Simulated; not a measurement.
# TaMn2B4: a trial structure relaxed, part 2 of 3

Aim: relax a trial structure of TaMn2B4 and see where it ends.

DFT PBE, scalar-relativistic, plane waves, PAW.

## (3) A loose first relaxation

Input file input.yaml:

```yaml
crystal:
  lattice:
    - [3.65881541, 0.0, 0.0]
    - [-1.8294077, 3.16862709, 0.0]
    - [0.0, 0.0, 7.22711068]
  atoms:
    - { symbol: Ta, position: [0.0, 0.0, 0.0] }
    - { symbol: Mn, position: [0.0, 0.0, 0.69988021], spin: 4.0 }
    - { symbol: Mn, position: [0.0, 0.0, 0.30011979], spin: 4.0 }
    - { symbol: B, position: [0.5, 0.0, 0.5] }
    - { symbol: B, position: [0.0, 0.5, 0.5] }
    - { symbol: B, position: [0.5, 0.5, 0.5] }
    - { symbol: B, position: [0.0, 0.0, 0.5] }
basis:
  ecutwfc: 420
kpoints:
  mp_grid: { grid: [6, 6, 4] }
hamiltonian:
  xc: pbe
scf:
  occupations: { method: gaussian, width: 0.1 }
  lower_state_search: "off"
output:
  forces: true
  stress: true
  eigenvalues: true
  populations: true
magnetization:
  spin_polarized: true
relax:
  adjacent_minimum: "off"
  f_tol: 0.04
  max_steps: 70
  cell: { stress_tol: 0.4 }
```

On the command line:

```bash
$ dft run input.yaml --threads 1 --pin off --max-ram 2560MiB --backend cpu --events-out ev --progress --plain --runs-dir out
```

The program printed:

```text
Warning: RAYON_NUM_THREADS=1 ignored (pool sized by the plan → 1); use --threads N
Engine: dft, x86_64-unknown-linux-gnu
Pseudopotentials: kind: paw
Pseudopotential: Ta, paw, valence charge 13, recommended cutoff 420 eV (normal), Ta.paw
Pseudopotential: Mn, paw, valence charge 15, recommended cutoff 420 eV (normal), Mn.paw
Pseudopotential: B, paw, valence charge 3, recommended cutoff 420 eV (normal), B.paw
Functional definition: PBE
  parameter kappa = 0.804
  parameter beta = 0.06672455060314922
  exchange = pbe_x(kappa = kappa, mu = beta*pi^2/3)
  correlation = pbe_c(beta = beta)
Crystal: 7 atoms, lattice volume = 83.787 Å³
Basis set: ecut = 420 eV, 1609 PW (Γ), exchange–correlation on 50×50×100 points (8 copies of the dense FFT grid, shifted against one another)
Bands: 39, of which v1, the nominal top of the filled ones, is band 28 counted from 1 (27 counted from 0)
Symmetry: 24 space group operations
Space group: P6/mmm (ITA 191), of the structure as read, at distance tolerance 4.4e-5 Å
Magnetic group: BNS 191.233 (UNI 1463), of the structure as read, at distance tolerance 4.4e-5 Å
k-points: 21 of 144
Non-local potential: Ta, projectors of the file, l = 0: 3, l = 1: 2, l = 2: 2, l = 3: 1
Non-local potential: Mn, projectors of the file, l = 0: 3, l = 1: 2, l = 2: 3, l = 3: 1
Non-local potential: B, projectors of the file, l = 0: 2, l = 1: 2, l = 2: 1
PAW form: soft (Blöchl's): semilocal exchange-correlation on the pseudo side does not see the compensation charge
PAW one-centre angular grid: Ta, 590 points (default); XC on 64 Gauss nodes
PAW one-centre angular grid: Mn, 590 points (default); XC on 64 Gauss nodes
PAW one-centre angular grid: B, 110 points (default); XC on 64 Gauss nodes
Initial density: superposition of atomic densities (chi_scale 0.1, normalization cell)
Starting moments: Σ|m| = 8 μB on 2 of 7 sites
Initial wavefunctions: pseudopotential atomic-orbital guess
Functional: x = pbe(κ = 0.804, μ = 0.2195149727645171), c = pbe(β = 0.06672455060314922)
SCF iter   1: F=—  HF=-18347.014176 eV  |F-HF|=—  |Δ(HF+E_count)|=         —  Δρ=1.92e-1 (↑6.95e-2 ↓1.92e-1)  dr2=1.07e2  dr2_m=9.11e0  M=2.875 μB ∫|m|=4.223 μB  β_m=0.30  ethr=3.10e-3  ⟨swp⟩=6.2  Hψ=6416  notcnv=0
preconditioner: auto → Kerker (q_TF=auto, 2.543 Å⁻¹)  [metal: Δε(μ)=0.023 eV  Ē_g=9.064 eV  σ=0.100 eV  W_gap=0.13  n_scr=22 (ndim 8)  ℏωp=22.6 eV  f_vac=0.000  D(μ)=4.13/eV (n_scr^D=36)]
spin=Collinear: Kerker preconditioning applied to the charge; magnetization (m = ρ↑ − ρ↓) channel mixes plain (no charge-response kernel on spin).
SCF iter   2: F=—  HF=-18340.001330 eV  |F-HF|=—  |Δ(HF+E_count)|=    7.01e0  Δρ=1.27e-1 (↑1.27e-1 ↓8.62e-2)  dr2=2.79e1  dr2_m=7.10e0  M=3.333 μB ∫|m|=5.088 μB  β_m=0.30  ethr=3.10e-3  ⟨swp⟩=3.8  Hψ=3752  notcnv=0  defer=166
SCF iter   3: F=—  HF=-18337.417468 eV  |F-HF|=—  |Δ(HF+E_count)|=    2.58e0  Δρ=1.07e-1 (↑7.64e-2 ↓1.07e-1)  dr2=1.05e1  dr2_m=6.07e0  M=3.328 μB ∫|m|=5.305 μB  β_m=0.30  ethr=3.10e-3  ⟨swp⟩=3.3  Hψ=3513  notcnv=0  defer=144
SCF iter   4: F=—  HF=-18336.496742 eV  |F-HF|=—  |Δ(HF+E_count)|=   9.21e-1  Δρ=8.29e-2 (↑8.29e-2 ↓7.52e-2)  dr2=1.82e0  dr2_m=4.64e0  M=3.838 μB ∫|m|=5.696 μB  β_m=0.30  ethr=3.10e-3  ⟨swp⟩=3.3  Hψ=2936  notcnv=0  defer=149
SCF iter   5: F=—  HF=-18337.007707 eV  |F-HF|=—  |Δ(HF+E_count)|=   5.11e-1  Δρ=8.19e-2 (↑5.94e-2 ↓8.19e-2)  dr2=2.91e0  dr2_m=3.76e0  M=3.064 μB ∫|m|=5.226 μB  β_m=0.30  ethr=3.10e-3  ⟨swp⟩=3.0  Hψ=2419  notcnv=0  defer=144
SCF iter   6: F=—  HF=-18336.799230 eV  |F-HF|=—  |Δ(HF+E_count)|=   2.08e-1  Δρ=6.91e-2 (↑6.51e-2 ↓6.91e-2)  dr2=3.97e-1  dr2_m=3.45e0  M=3.162 μB ∫|m|=5.379 μB  β_m=0.30  ethr=3.10e-3  ⟨swp⟩=2.1  Hψ=2105  notcnv=0  defer=141
SCF iter   7: F=—  HF=-18337.141865 eV  |F-HF|=—  |Δ(HF+E_count)|=   3.43e-1  Δρ=5.86e-2 (↑5.00e-2 ↓5.86e-2)  dr2=4.18e-1  dr2_m=2.25e0  M=2.938 μB ∫|m|=5.092 μB  β_m=0.30  ethr=7.22e-4  ⟨swp⟩=1.6  Hψ=2020  notcnv=0  defer=146
Mixer restart at iter 7: flushing history
spin-set hold released at iteration 7 (the charge has settled, or the pull on large starting moments outlasts its swing): the magnetisation degrees of freedom join the quasi-Newton model from the next iteration; the mixer history was flushed
SCF iter   8: F=—  HF=-18337.347676 eV  |F-HF|=—  |Δ(HF+E_count)|=   2.06e-1  Δρ=4.58e-2 (↑4.58e-2 ↓4.12e-2)  dr2=7.61e-2  dr2_m=1.45e0  M=2.841 μB ∫|m|=4.886 μB  β_m=0.65  ethr=7.22e-4  ⟨swp⟩=2.1  Hψ=2007  notcnv=0  defer=146
SCF iter   9: F=—  HF=-18338.478964 eV  |F-HF|=—  |Δ(HF+E_count)|=    1.13e0  Δρ=6.89e-2 (↑3.09e-2 ↓6.89e-2)  dr2=9.72e0  dr2_m=3.05e-1  M=1.968 μB ∫|m|=3.643 μB  β_m=0.20  ethr=1.38e-4  ⟨swp⟩=3.3  Hψ=3748  notcnv=0  defer=148  recentre
SCF iter  10: F=—  HF=-18337.643655 eV  |F-HF|=—  |Δ(HF+E_count)|=   8.35e-1  Δρ=3.09e-2 (↑3.09e-2 ↓2.24e-2)  dr2=5.95e-2  dr2_m=5.42e-1  M=2.455 μB ∫|m|=4.344 μB  β_m=0.43  ethr=1.38e-4  ⟨swp⟩=3.1  Hψ=4044  notcnv=0  defer=144
SCF iter  11: F=—  HF=-18337.859455 eV  |F-HF|=—  |Δ(HF+E_count)|=   2.16e-1  Δρ=6.10e-3 (↑5.02e-3 ↓6.10e-3)  dr2=1.36e-2  dr2_m=2.22e-2  M=1.657 μB ∫|m|=3.079 μB  β_m=0.72  ethr=1.08e-4  ⟨swp⟩=2.6  Hψ=3004  notcnv=0  defer=143
SCF iter  12: F=—  HF=-18337.874549 eV  |F-HF|=—  |Δ(HF+E_count)|=   1.51e-2  Δρ=4.61e-3 (↑4.61e-3 ↓2.77e-3)  dr2=4.62e-3  dr2_m=1.02e-2  M=1.548 μB ∫|m|=2.794 μB  β_m=0.86  ethr=2.47e-5  ⟨swp⟩=2.6  Hψ=2841  notcnv=0  defer=126
SCF iter  13: F=—  HF=-18337.885192 eV  |F-HF|=—  |Δ(HF+E_count)|=   1.06e-2  Δρ=2.82e-3 (↑1.72e-3 ↓2.82e-3)  dr2=2.47e-3  dr2_m=3.74e-3  M=1.428 μB ∫|m|=2.496 μB  β_m=0.93  ethr=8.39e-6  ⟨swp⟩=2.1  Hψ=2508  notcnv=0  defer=123
SCF iter  14: F=—  HF=-18337.890334 eV  |F-HF|=—  |Δ(HF+E_count)|=   5.14e-3  Δρ=2.00e-3 (↑2.00e-3 ↓8.16e-4)  dr2=3.87e-3  dr2_m=1.48e-3  M=1.311 μB ∫|m|=2.228 μB  β_m=0.96  ethr=4.50e-6  ⟨swp⟩=2.5  Hψ=2522  notcnv=0  defer=123
SCF iter  15: F=—  HF=-18337.892463 eV  |F-HF|=—  |Δ(HF+E_count)|=   2.13e-3  Δρ=9.67e-4 (↑9.67e-4 ↓6.60e-4)  dr2=4.97e-4  dr2_m=4.61e-4  M=1.182 μB ∫|m|=1.999 μB  β_m=0.91  ethr=4.50e-6  ⟨swp⟩=2.0  Hψ=2147  notcnv=0  defer=123
SCF iter  16: F=—  HF=-18337.893080 eV  |F-HF|=—  |Δ(HF+E_count)|=   6.17e-4  Δρ=5.25e-4 (↑2.87e-4 ↓5.25e-4)  dr2=1.43e-4  dr2_m=1.02e-4  M=1.087 μB ∫|m|=1.854 μB  β_m=0.96  ethr=9.04e-7  ⟨swp⟩=2.4  Hψ=2550  notcnv=0  defer=123
SCF iter  17: F=—  HF=-18337.893167 eV  |F-HF|=—  |Δ(HF+E_count)|=   8.67e-5  Δρ=1.68e-4 (↑1.24e-4 ↓1.68e-4)  dr2=2.98e-5  dr2_m=1.17e-5  M=1.040 μB ∫|m|=1.789 μB  β_m=0.98  ethr=2.59e-7  ⟨swp⟩=2.6  Hψ=2789  notcnv=0  defer=123
SCF iter  18: F=—  HF=-18337.893152 eV  |F-HF|=—  |Δ(HF+E_count)|=   1.50e-5  Δρ=1.01e-4 (↑6.08e-5 ↓1.01e-4)  dr2=2.53e-5  dr2_m=4.87e-7  M=1.032 μB ∫|m|=1.791 μB  β_m=0.99  ethr=5.42e-8  ⟨swp⟩=2.0  Hψ=2351  notcnv=0  defer=125
SCF iter  19: F=—  HF=-18337.893151 eV  |F-HF|=—  |Δ(HF+E_count)|=   4.24e-7  Δρ=2.57e-5 (↑1.01e-5 ↓2.57e-5)  dr2=9.16e-7  dr2_m=8.48e-8  M=1.035 μB ∫|m|=1.798 μB  β_m=0.99  ethr=4.59e-8  ⟨swp⟩=1.5  Hψ=1742  notcnv=0  defer=125
SCF iter  20: F=-18337.893151 eV  HF=-18337.893151 eV  |F-HF|=1.56e-9  |Δ(HF+E_count)|=   2.83e-8  Δρ=2.37e-6 (↑1.78e-6 ↓2.37e-6)  dr2=3.63e-9  dr2_m=2.57e-9  M=1.033 μB ∫|m|=1.797 μB  ethr=1.82e-10  ⟨swp⟩=10.2  Hψ=8335  notcnv=0
SCF 1 converged in 20 iterations: F = -18337.893151 eV  dr2 = 3.63e-9
relax step   1: F+E_penalty+E_count = -18337.89315130 eV  Δ(F+E_penalty+E_count) = +0.000e0 eV  max|allowed force component| = 1.536e1 eV/Å  Δτ_max = 0.0000 Å  P = +24.867 GPa  Ω = 83.787 Å³  (20 SCF iters, dr2 threshold 1.00e-7 eV, accepted)
[... from here on, the SCF cycles and remarks between the steps are left out ...]
relax step   2: F+E_penalty+E_count = -18341.04163351 eV  Δ(F+E_penalty+E_count) = -3.148e0 eV  max|allowed force component| = 9.679e0 eV/Å  Δτ_max = 0.0482 Å  P = +18.004 GPa  Ω = 83.699 Å³  energy of the carried Pulay correction = +9.186e-5 eV  (13 SCF iters, dr2 threshold 7.00e-7 eV, accepted)
relax step   3: F+E_penalty+E_count = -18343.79654695 eV  Δ(F+E_penalty+E_count) = -2.755e0 eV  max|allowed force component| = 3.582e0 eV/Å  Δτ_max = 0.0928 Å  P = +9.183 GPa  Ω = 84.756 Å³  energy of the carried Pulay correction = -1.008e-3 eV  (12 SCF iters, dr2 threshold 7.00e-7 eV, accepted)
relax step   4: F+E_penalty+E_count = -18344.95364651 eV  Δ(F+E_penalty+E_count) = -1.157e0 eV  max|allowed force component| = 1.188e0 eV/Å  Δτ_max = 0.0443 Å  P = +5.818 GPa  Ω = 85.261 Å³  energy of the carried Pulay correction = -1.529e-3 eV  (13 SCF iters, dr2 threshold 7.00e-7 eV, accepted)
relax step   5: F+E_penalty+E_count = -18345.40655548 eV  Δ(F+E_penalty+E_count) = -4.529e-1 eV  max|allowed force component| = 4.902e-1 eV/Å  Δτ_max = 0.0121 Å  P = +2.457 GPa  Ω = 86.525 Å³  energy of the carried Pulay correction = -2.819e-3 eV  (13 SCF iters, dr2 threshold 7.00e-7 eV, accepted)
relax step   6: F+E_penalty+E_count = -18345.50737350 eV  Δ(F+E_penalty+E_count) = -1.008e-1 eV  max|allowed force component| = 2.090e-1 eV/Å  Δτ_max = 0.0103 Å  P = +0.629 GPa  Ω = 87.381 Å³  energy of the carried Pulay correction = -3.682e-3 eV  (12 SCF iters, dr2 threshold 7.00e-7 eV, accepted)
relax step   7: F+E_penalty+E_count = -18345.52129167 eV  Δ(F+E_penalty+E_count) = -1.392e-2 eV  max|allowed force component| = 8.164e-2 eV/Å  Δτ_max = 0.0264 Å  P = +0.129 GPa  Ω = 87.699 Å³  energy of the carried Pulay correction = -4.000e-3 eV  (12 SCF iters, dr2 threshold 7.00e-7 eV, accepted)
relax step   8: F+E_penalty+E_count = -18345.52185850 eV  Δ(F+E_penalty+E_count) = -5.668e-4 eV  max|allowed force component| = 2.395e-2 eV/Å  Δτ_max = 0.0108 Å  P = -0.173 GPa  Ω = 87.929 Å³  energy of the carried Pulay correction = -4.230e-3 eV  (8 SCF iters, dr2 threshold 4.17e-7 eV, accepted)
relax step   9: F+E_penalty+E_count = -18345.65100953 eV  Δ(F+E_penalty+E_count) = -1.292e-1 eV  max|allowed force component| = 3.704e-2 eV/Å  Δτ_max = 0.0000 Å  P = +1.326 GPa  Ω = 87.929 Å³  stress off target by 3.90e0 GPa  SCF on the basis re-selected at this cell (its energy is not comparable with the rows above)  (8 SCF iters)
relax step  10: F+E_penalty+E_count = -18345.63961885 eV  Δ(F+E_penalty+E_count) = +1.139e-2 eV  max|allowed force component| = 1.229e-1 eV/Å  Δτ_max = 0.0162 Å  P = -2.582 GPa  Ω = 91.096 Å³  energy of the carried Pulay correction = -3.885e-3 eV  (11 SCF iters, dr2 threshold 7.00e-7 eV, rejected (line search))
relax step  11: F+E_penalty+E_count = -18345.66422265 eV  Δ(F+E_penalty+E_count) = -1.321e-2 eV  max|allowed force component| = 2.249e-2 eV/Å  Δτ_max = 0.0008 Å  P = +0.934 GPa  Ω = 88.400 Å³  energy of the carried Pulay correction = -4.603e-4 eV  (13 SCF iters, accepted)
relax step  12: F+E_penalty+E_count = -18345.67589544 eV  Δ(F+E_penalty+E_count) = -1.167e-2 eV  max|allowed force component| = 1.458e-2 eV/Å  Δτ_max = 0.0010 Å  P = +0.130 GPa  Ω = 89.443 Å³  energy of the carried Pulay correction = -1.561e-3 eV  (10 SCF iters, dr2 threshold 7.00e-7 eV, accepted)
relax step  13: F+E_penalty+E_count = -18345.67602275 eV  Δ(F+E_penalty+E_count) = -1.273e-4 eV  max|allowed force component| = 6.236e-3 eV/Å  Δτ_max = 0.0030 Å  P = -0.034 GPa  Ω = 89.674 Å³  energy of the carried Pulay correction = -1.817e-3 eV  (7 SCF iters, dr2 threshold 4.33e-7 eV, accepted)
relax step  14: F+E_penalty+E_count = -18345.67817718 eV  Δ(F+E_penalty+E_count) = -2.154e-3 eV  max|allowed force component| = 5.653e-3 eV/Å  Δτ_max = 0.0000 Å  P = -0.041 GPa  Ω = 89.674 Å³  stress off target by 4.25e-2 GPa  SCF on the basis re-selected at this cell (its energy is not comparable with the rows above)  (6 SCF iters)
basis re-selected at this cell: Δ(F+E_penalty+E_count) = -2.154e-3 eV, ΔP = -0.007 GPa vs the last step (what re-selecting the basis moved, of the pressure what is left beyond the Pulay correction that the steps carried, after the strain that the cell walked since its last selection, with what the two solves' SCF thresholds leave and, on support functions, any second-order correction that the steps lacked; it is no measure of the basis error at this ecutwfc). The dense FFT grid was sized anew with the basis: this SCF ran on 24×24×64 points, the steps before it on 24×24×60, so part of this shift can come from that change (see relax.cell in the input reference). This SCF's stress stands 4.25e-2 GPa from its target on what of the cell is left free (relax.cell.stress_tol is 4.00e-1 GPa) and its largest allowed force component is 5.65e-3 eV/Å (relax.f_tol is 4.00e-2 eV/Å): within both
SCF converged after 6 iterations
Magnetization: 5.5503 μB (30.2751 up, 24.7249 down)
Absolute magnetization: 7.7084 μB (∫|ρ↑−ρ↓|, with the PAW one-centre terms)
Spin contamination: 0.7956 ħ² per cell (⟨S²⟩ above its minimum at these occupations)
Per-site moments (μB) at R_I (Å): [(-0.3876209914669201, 1.0183354973726126), (2.860739149302954, 0.8718701423886237), (2.860739149302954, 0.8718701423886235), (-0.020397878780313444, 0.6932722668332969), (-0.0203978787803135, 0.6932722668332969), (-0.0203978787803135, 0.6932722668332969), (-0.0571504398501018, 0.6932722668332969)]
Free energy (F): -18345.678177 eV
Harris-Foulkes:  -18345.678177 eV  (|F-HF|=8.00e-11)
Internal energy: -18345.655120 eV  (E = F + TS)
E sigma→0 (E₀):  -18345.666649 eV
Entropy (-TS):   -0.023057 eV (-3.294 meV/atom)
Fermi energy:    11.744866 eV
--- Per-component energies (eV) ---
  E_band       = -745.808376
  E_kinetic    = 1180.195897
  E_local      = -5708.302463  (includes V_loc(G=0)·N_el)
  E_nonlocal   = 554.806760
  E_hartree    = 2303.095101
  E_xc         = -570.627949
  E_vxc        = -642.422206  (∫ρ·V_xc dr)
  E_paw        = -11320.516768  (= ΣΔE_a)
  E_vpaw       = -736.277737  (= ΣTr[D̂ρ^β])
  E_aug_tail   = 0.000096  (compensation charges beyond the density's cutoff)
  E_ewald      = -4784.305794
  E_smearing   = -0.023057  (= −TS)
  E_closure    = 0.000000  (closes the sum)
  Σ components = -18345.678177   (vs F -18345.678177, Δ=0.00e0)
--- Forces (eV/Å), atoms counted from 1 ---
  atom   1  Ta     0.00000000     0.00000000     0.00000000
  atom   2  Mn    -0.00000000    -0.00000000     0.00565258
  atom   3  Mn     0.00000000     0.00000000    -0.00565258
  atom   4  B      0.00000000     0.00000000     0.00000000
  atom   5  B      0.00000000    -0.00000000     0.00000000
  atom   6  B      0.00000000     0.00000000     0.00000000
  atom   7  B      0.00000000     0.00000000     0.00000000
  max |Σ_I F_I| component: 8.67e-19 eV/Å
--- Stress (GPa, compression-positive) ---
       -0.039650       0.000000      -0.000000
        0.000000      -0.039650      -0.000000
       -0.000000      -0.000000      -0.042481
  P = ⅓ Tr σ = -0.0406 GPa (-0.406 kbar)
--- Band table (eV; the first three rows and the last of 42) ---
  k-point 0 ↑: bands = ["-69.1065", "-69.1064", "-56.3617", "-37.9213", "-37.9213", "-37.9212", "-37.9212", "-37.7723", "-37.7677", "-22.7113", "-22.6738", "-22.6738", "-6.1551", "2.0007", "2.3046", "2.3046", "2.4996", "6.1247", "8.1905", "8.2800", "9.2916", "9.2916", "9.3951", "9.3951", "9.4676", "9.4676", "9.5336", "9.9874", "9.9874", "10.3425", "12.6903", "12.6903", "12.8203", "13.1884", "13.1884", "14.4999", "14.4999", "15.1949", "17.1867"]
[... 3 lines left out ...]
--- Relaxed structure (12 steps of the walk, 11 accepted, 2 SCFs on fresh bases) ---
  F+E_penalty+E_count = -18345.67817718 eV   max|allowed force component| = 5.653e-3 eV/Å   (the final SCF, on the basis selected at the relaxed cell)
  cell:  # Å, volume = 89.6738 Å³
    - [3.3613200816159856, -2.6520318690915074e-9, 1.2645437454559418e-17]
    - [-1.6806600385112658, 2.910988582256242, -6.3227187186393154e-18]
    - [2.4978023179845693e-17, 7.819647618432004e-33, 9.164633404902965]
  atoms:
    - { symbol: Ta, position: [-2.5988698891602883e-33, -1.013246340885428e-34, -1.0151879919207273e-35] }
    - { symbol: Mn, position: [1.1238348855171743e-18, 1.0238602711196785e-27, 0.7306283835071922] }
    - { symbol: Mn, position: [-1.1238348855171782e-18, -1.0238603034549237e-27, 0.26937161649280805] }
    - { symbol: B, position: [0.49999999999999994, -3.384983901976525e-27, 0.5000000000000001] }
    - { symbol: B, position: [-3.715507982687459e-18, 0.5000000000000001, 0.5000000000000001] }
    - { symbol: B, position: [0.5, 0.5, 0.5000000000000001] }
    - { symbol: B, position: [2.311115933264683e-33, 1.3567474867159853e-37, 0.5000000000000001] }
--- Löwdin populations: 7 sites ---
  site symbol       q [e]    m [muB]
     0     Ta     12.9926    -0.8401
     1     Mn     14.4812     3.3797
     2     Mn     14.4812     3.3797
     3      B      3.0751    -0.0736
     4      B      3.0751    -0.0736
     5      B      3.0751    -0.0736
     6      B      3.2504    -0.1003
  spilling = 0.010352 (of n_electrons = 55.000000)
```

Run time: 2.7 min. Hardware: 1 thread of Intel Xeon at 2.70GHz, shared host; peak memory 0.49 GiB.

Step by step:

```csv
step,energy from step 1 (eV/cell),largest force component (eV/Å),pressure (GPa),volume (Å³)
1,0.0000,15.3602,24.87,83.79
2,-3.1485,9.6788,18.00,83.70
3,-5.9034,3.5817,9.18,84.76
4,-7.0605,1.1875,5.82,85.26
5,-7.5134,0.4902,2.46,86.53
6,-7.6142,0.2090,0.63,87.38
7,-7.6281,0.0816,0.13,87.70
8,-7.6287,0.0239,-0.17,87.93
9,-7.7579,0.0370,1.33,87.93
10,-7.7465,0.1229,-2.58,91.10
11,-7.7711,0.0225,0.93,88.40
12,-7.7827,0.0146,0.13,89.44
13,-7.7829,0.0062,-0.03,89.67
14,-7.7850,0.0057,-0.04,89.67
```

Step 1 is the start. Steps 9, 14 each repeat the geometry before them on a plane-wave basis chosen anew, so the energy can jump there without any move. Step 10 was tried and not accepted.

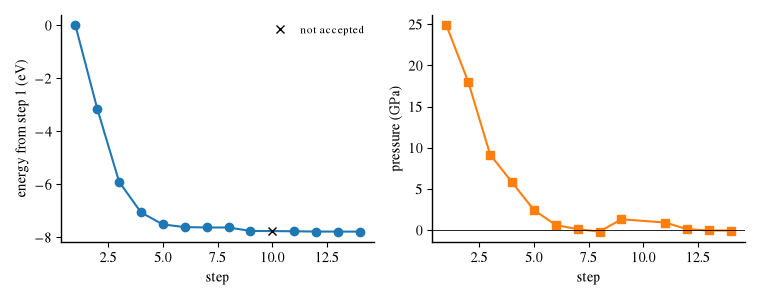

Energy and pressure along the relaxation.

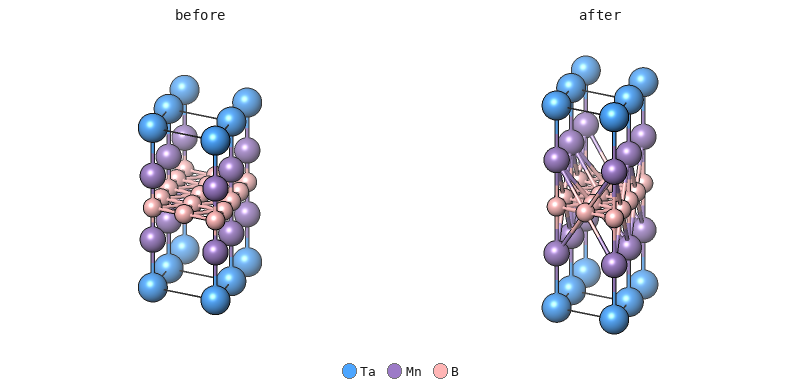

Before and after, at one scale.

|  | before | after | change |
| --- | --- | --- | --- |
| a (Å) | 3.659 | 3.361 | -8.1 % |
| b (Å) | 3.659 | 3.361 | -8.1 % |
| c (Å) | 7.227 | 9.165 | +26.8 % |
| volume (Å³/atom) | 11.97 | 12.81 | +7.0 % |
| shortest distance (Å) | 1.445 | 1.681 | +16.3 % |
| space group (0.01 Å) | P6/mmm | P6/mmm | same |

Forces and stress were held to the start's 24 operations: a distortion of lower symmetry was not tested.

Per atom:

| atom | moment in the atom's sphere (μB) | Löwdin electrons |
| --- | --- | --- |
| Ta1 | -0.39 | 12.99 |
| Mn2 | 2.86 | 14.48 |
| Mn3 | 2.86 | 14.48 |
| B4 | -0.02 | 3.07 |
| B5 | -0.02 | 3.07 |
| B6 | -0.02 | 3.07 |
| B7 | -0.06 | 3.25 |

The Löwdin counts miss 0.57 of the 55 electrons, which the atomic orbitals do not span, so they are no charges.

(Part 2 of 3 ends here.)
